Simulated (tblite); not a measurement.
## C$_{7}$H$_{7}$NO$_{2}$: geometry relaxation

C$_{7}$H$_{7}$NO$_{2}$, SMILES CC(=O)c1cnccc1O, computed with GFN2-xTB geometry optimisation, gas phase (tblite 0.8.0).

It belongs to a series of runs on one base structure; here: H on C replaced by COCH3.

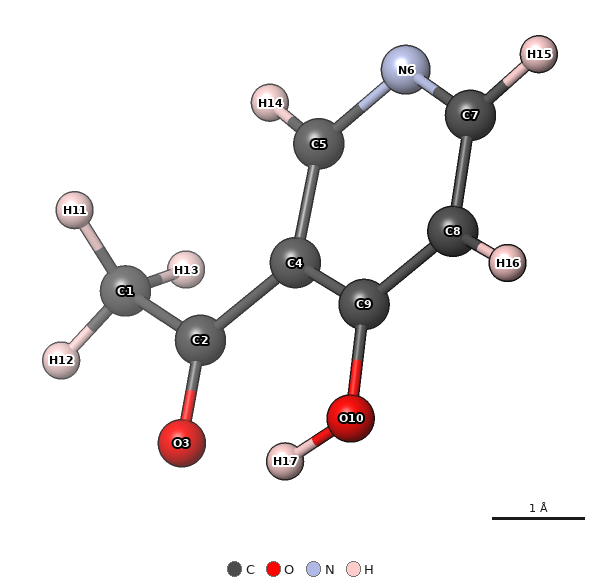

**Figure 1.** The structure as given in the input (ball-and-stick view, seen at a tilt; atoms are numbered from 1 in the order of the input). Bond lengths as drawn: C–C 1.39 to 1.52 Å, C–H 1.08 to 1.09 Å, C–N 1.35 to 1.36 Å, C–O 1.23 to 1.37 Å and H–O 0.99 Å.

## The input
```
{"job": {"kind": "relax", "xc": "GFN2-xTB", "basis": "xTB"}, "charge": 0, "multiplicity": 1}
C      2.552100    -0.452100    -0.539800
C      1.456400     0.537600    -0.187600
O      1.712200     1.727000    -0.017800
C      0.065300     0.064600    -0.012800
C     -0.285200    -1.278500    -0.156700
N     -1.549400    -1.756000    -0.018000
C     -2.503500    -0.857500     0.305000
C     -2.256800     0.493300     0.495200
C     -0.955500     0.941700     0.332000
O     -0.764900     2.286000     0.523800
H      2.642200    -1.207400     0.241900
H      3.493000     0.078900    -0.621300
H      2.322600    -0.911400    -1.494900
H      0.443500    -2.044200    -0.426500
H     -3.507400    -1.261900     0.423600
H     -3.067700     1.171100     0.762900
H      0.196200     2.480900     0.381000
```

The first line tells a small driver script what to run in tblite; the rest is the geometry in Å.

Hardware: 1 CPU thread, shared host.

Launch command:
```bash
OMP_NUM_THREADS=1 python <driver script> task.json out
```

## The program's output
```
step      E/eV     max force
  0    -805.41309    2.692
  1    -805.53274    0.842
  2    -805.54735    0.433
  3    -805.55312    0.226
  4    -805.55804    0.178
  5    -805.56068    0.108
  6    -805.56202    0.095
  7    -805.56396    0.095
  8    -805.56494    0.088
  9    -805.56575    0.065
 10    -805.56638    0.076
 11    -805.56692    0.052
 12    -805.56730    0.046
 13    -805.56758    0.034
 14    -805.56779    0.041
 15    -805.56794    0.031
 16    -805.56808    0.034
 17    -805.56821    0.032
 18    -805.56831    0.024
 19    -805.56838    0.024
 20    -805.56844    0.023
 21    -805.56849    0.020
 22    -805.56854    0.017
 23    -805.56859    0.016
 24    -805.56863    0.014
 25    -805.56867    0.013
 26    -805.56870    0.014
 27    -805.56871    0.012
 28    -805.56872    0.007
```

## Trajectory as extended XYZ (Å, eV, eV/Å), 6 of the 29 frames kept, from step=0 to step=28
```
17
Properties=species:S:1:pos:R:3:forces:R:3 step=0 energy=-805.41309
C     2.5521   -0.4521   -0.5398   -0.4490   0.2990   0.2010
C     1.4564    0.5376   -0.1876    0.0470   0.4120   0.2650
O     1.7122    1.7270   -0.0178    0.1440  -0.4390  -0.1680
C     0.0653    0.0646   -0.0128    0.8660  -0.9210  -0.2580
C    -0.2852   -1.2785   -0.1567   -1.6960  -0.9920  -0.0390
N    -1.5494   -1.7560   -0.0180    1.0380   1.5170   0.1370
C    -2.5035   -0.8575    0.3050    0.6120  -0.5080  -0.1500
C    -2.2568    0.4933    0.4952   -0.7140  -0.7670   0.0070
C    -0.9555    0.9417    0.3320   -0.3110   2.6350   0.4560
O    -0.7649    2.2860    0.5238    0.1850  -1.2750  -0.2490
H     2.6422   -1.2074    0.2419   -0.1000   0.0110  -0.1640
H     3.4930    0.0789   -0.6213    0.0800   0.1180   0.0060
H     2.3226   -0.9114   -1.4949   -0.0200  -0.1780  -0.0070
H     0.4435   -2.0442   -0.4265   -0.2240   0.2900   0.1240
H    -3.5074   -1.2619    0.4236    0.2720   0.0310  -0.0720
H    -3.0677    1.1711    0.7629    0.4620  -0.1570  -0.1130
H     0.1962    2.4809    0.3810   -0.1910  -0.0760   0.0250
17
Properties=species:S:1:pos:R:3:forces:R:3 step=6 energy=-805.56202
C     2.5338   -0.4395   -0.5353   -0.0140  -0.0310   0.0040
C     1.4487    0.5400   -0.1730    0.0360   0.0310  -0.0450
O     1.7208    1.7246   -0.0241   -0.0270   0.0440   0.0250
C     0.0692    0.0579   -0.0076    0.0090   0.0240   0.0080
C    -0.3117   -1.2805   -0.1641    0.0850  -0.0190   0.0220
N    -1.5341   -1.7338   -0.0145   -0.0030  -0.0200  -0.0270
C    -2.4868   -0.8631    0.3059   -0.0030  -0.0190  -0.0090
C    -2.2571    0.4787    0.4919   -0.0110  -0.0080  -0.0040
C    -0.9576    0.9733    0.3349    0.0450  -0.0030   0.0110
O    -0.7555    2.2696    0.5191    0.0340   0.0890   0.0050
H     2.6270   -1.2073    0.2281   -0.0530  -0.0350   0.0390
H     3.4823    0.0890   -0.6180   -0.0740   0.0380   0.0140
H     2.3165   -0.9227   -1.4847   -0.0650  -0.0060  -0.0110
H     0.4216   -2.0321   -0.4183    0.0410  -0.0220  -0.0250
H    -3.4804   -1.2724    0.4152   -0.0260  -0.0630   0.0060
H    -3.0454    1.1615    0.7566   -0.0360   0.0450   0.0060
H     0.2018    2.4686    0.3780    0.0620  -0.0450  -0.0200
17
Properties=species:S:1:pos:R:3:forces:R:3 step=11 energy=-805.56692
C     2.5222   -0.4415   -0.5332   -0.0210   0.0140   0.0040
C     1.4459    0.5467   -0.1736   -0.0030  -0.0230   0.0190
O     1.7210    1.7310   -0.0228    0.0120  -0.0020  -0.0100
C     0.0704    0.0619   -0.0043    0.0210  -0.0090  -0.0010
C    -0.3018   -1.2796   -0.1616   -0.0320   0.0030  -0.0180
N    -1.5262   -1.7319   -0.0184    0.0150  -0.0180   0.0090
C    -2.4831   -0.8650    0.3037    0.0340  -0.0030   0.0000
C    -2.2566    0.4790    0.4921    0.0000   0.0170   0.0050
C    -0.9560    0.9772    0.3382   -0.0090   0.0100  -0.0050
O    -0.7434    2.2745    0.5170    0.0060  -0.0450  -0.0050
H     2.6074   -1.2109    0.2323   -0.0190   0.0390  -0.0090
H     3.4643    0.0967   -0.6145    0.0040  -0.0520  -0.0060
H     2.2977   -0.9249   -1.4822   -0.0170   0.0260   0.0190
H     0.4293   -2.0332   -0.4225    0.0120   0.0380   0.0070
H    -3.4733   -1.2884    0.4134    0.0290   0.0220  -0.0070
H    -3.0450    1.1648    0.7542   -0.0240  -0.0050   0.0010
H     0.2202    2.4556    0.3723   -0.0080  -0.0120  -0.0020
17
Properties=species:S:1:pos:R:3:forces:R:3 step=17 energy=-805.56821
C     2.5162   -0.4412   -0.5321   -0.0020   0.0010   0.0010
C     1.4453    0.5494   -0.1717   -0.0110   0.0060   0.0050
O     1.7216    1.7339   -0.0233    0.0050   0.0010  -0.0010
C     0.0710    0.0628   -0.0032   -0.0050   0.0170  -0.0040
C    -0.2993   -1.2784   -0.1637    0.0120   0.0120   0.0100
N    -1.5217   -1.7342   -0.0182    0.0110   0.0270   0.0040
C    -2.4771   -0.8656    0.3043   -0.0070  -0.0040  -0.0090
C    -2.2565    0.4796    0.4917    0.0000  -0.0070   0.0030
C    -0.9561    0.9777    0.3383   -0.0090   0.0080   0.0040
O    -0.7396    2.2732    0.5171   -0.0040  -0.0090   0.0000
H     2.5954   -1.2070    0.2362   -0.0080  -0.0100  -0.0050
H     3.4636    0.0854   -0.6159    0.0160  -0.0110  -0.0060
H     2.2838   -0.9202   -1.4805   -0.0060  -0.0110   0.0040
H     0.4379   -2.0253   -0.4235    0.0010  -0.0060  -0.0050
H    -3.4668   -1.2876    0.4120   -0.0100  -0.0050   0.0050
H    -3.0500    1.1617    0.7529    0.0190  -0.0240  -0.0100
H     0.2253    2.4478    0.3697   -0.0030   0.0160   0.0040
17
Properties=species:S:1:pos:R:3:forces:R:3 step=22 energy=-805.56854
C     2.5144   -0.4415   -0.5316    0.0010  -0.0080  -0.0020
C     1.4461    0.5524   -0.1712    0.0090   0.0070  -0.0050
O     1.7231    1.7366   -0.0234    0.0080   0.0030   0.0010
C     0.0718    0.0663   -0.0035    0.0000  -0.0040   0.0050
C    -0.2964   -1.2753   -0.1628   -0.0010  -0.0080  -0.0060
N    -1.5181   -1.7329   -0.0177   -0.0060  -0.0110  -0.0030
C    -2.4761   -0.8671    0.3030    0.0050   0.0030   0.0070
C    -2.2556    0.4777    0.4914   -0.0020   0.0050  -0.0040
C    -0.9565    0.9789    0.3386    0.0040  -0.0050  -0.0020
O    -0.7405    2.2741    0.5179   -0.0060   0.0110   0.0020
H     2.5894   -1.2085    0.2358   -0.0020  -0.0070   0.0070
H     3.4662    0.0772   -0.6178   -0.0050   0.0000   0.0010
H     2.2778   -0.9213   -1.4784   -0.0040  -0.0050  -0.0070
H     0.4398   -2.0227   -0.4243    0.0040   0.0020   0.0020
H    -3.4664   -1.2889    0.4123    0.0140  -0.0080  -0.0050
H    -3.0502    1.1570    0.7512   -0.0100   0.0120   0.0040
H     0.2242    2.4498    0.3705   -0.0090   0.0120   0.0050
17
Properties=species:S:1:pos:R:3:forces:R:3 step=28 energy=-805.56872
C     2.5128   -0.4439   -0.5318   -0.0020  -0.0010   0.0000
C     1.4476    0.5540   -0.1714    0.0010  -0.0060   0.0000
O     1.7263    1.7376   -0.0237   -0.0060  -0.0040   0.0000
C     0.0726    0.0680   -0.0029    0.0020   0.0010  -0.0020
C    -0.2945   -1.2741   -0.1633    0.0020   0.0030   0.0020
N    -1.5158   -1.7326   -0.0181    0.0040  -0.0020   0.0000
C    -2.4741   -0.8675    0.3033    0.0010  -0.0020  -0.0040
C    -2.2556    0.4780    0.4907    0.0020  -0.0020   0.0020
C    -0.9566    0.9799    0.3387    0.0020   0.0010  -0.0010
O    -0.7431    2.2759    0.5188   -0.0010   0.0030   0.0000
H     2.5850   -1.2107    0.2365    0.0010   0.0020  -0.0020
H     3.4663    0.0716   -0.6187   -0.0060  -0.0030   0.0000
H     2.2735   -0.9235   -1.4785    0.0020   0.0010   0.0020
H     0.4424   -2.0210   -0.4243    0.0000   0.0050   0.0010
H    -3.4628   -1.2924    0.4114   -0.0020   0.0010   0.0020
H    -3.0512    1.1565    0.7507    0.0000   0.0030   0.0000
H     0.2203    2.4561    0.3729   -0.0010   0.0000   0.0000
```

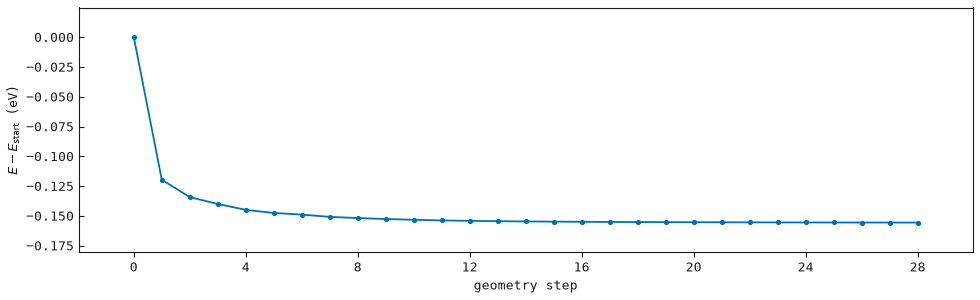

**Figure 2.** Progress of the relaxation, step by step (steps are counted from 0).

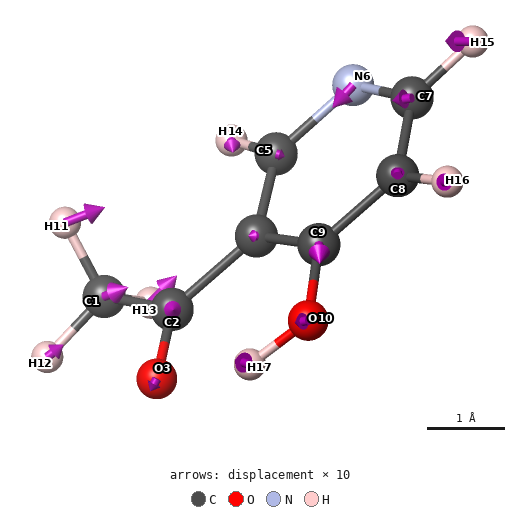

**Figure 3.** The starting structure with the displacements as pink arrows, magnified 10 times (ball-and-stick view, seen at a tilt). The two geometries are laid on each other by the best rigid fit. The atom that moves furthest after the best rigid fit is H11 (0.058 Å). By element the largest moves are H 0.058 Å, N 0.041 Å, C 0.041 Å, O 0.025 Å. Among the contacts that change: C5–N6 1.358 → 1.313 Å, C9–O10 1.371 → 1.326 Å, C4–C9 1.389 → 1.417 Å, N6–C7 1.350 → 1.330 Å. Among the angles that change: C8–C9–O10 115.5° → 119.0°, C4–C9–C8 121.0° → 118.0°, C9–C8–H16 121.7° → 119.0°. After 28 geometry steps the energy has fallen by 0.156 eV. Largest force component: 2.6 eV/Å at the start, 0.006 eV/Å at the end. (Atoms are counted from 1 in the order of the input.)

## Key numbers

| quantity | value |
| --- | --- |
| outcome | converged |
| total energy | −805.5687 eV |
| peak memory | 0.18 GiB |

The GFN2-xTB geometry optimisation behind this (17 atoms in its input) took 0.19 s of wall time on one thread of Arm Neoverse V1. The machine was shared, so the time is rough.
